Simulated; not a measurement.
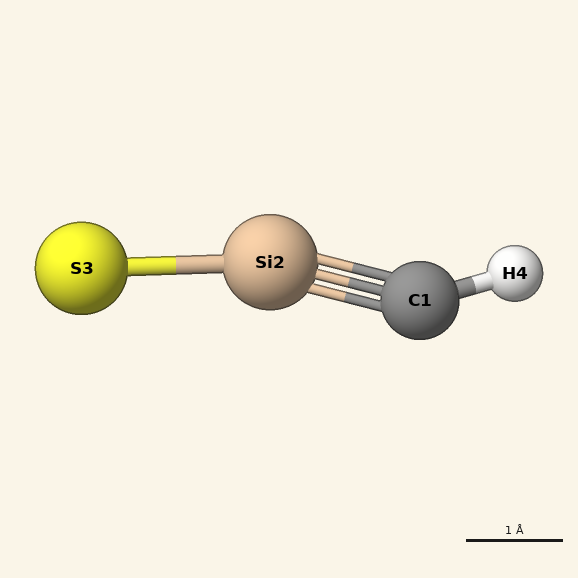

The species has charge −1 and is a spin singlet. Computed geometry: PBE0-D4/def2-TZVPD optimisation. No frequency run is at hand to confirm it as a minimum.

Describe the coordination of atom 1.

Answer. C1 has 2 neighbours (Si2 at 1.63, H4 at 1.08 Å); the arrangement is bent.

What is the geometry at Si2?

Answer. Si2 has 2 neighbours (C1 at 1.63, S3 at 2.00 Å); the arrangement is bent.

The PBE0-D4/def2-TZVPD relaxation behind this (4 atoms in its input) took 25 s of wall time on 2 threads of Arm Neoverse V1. The host was shared, and the program was a development build.
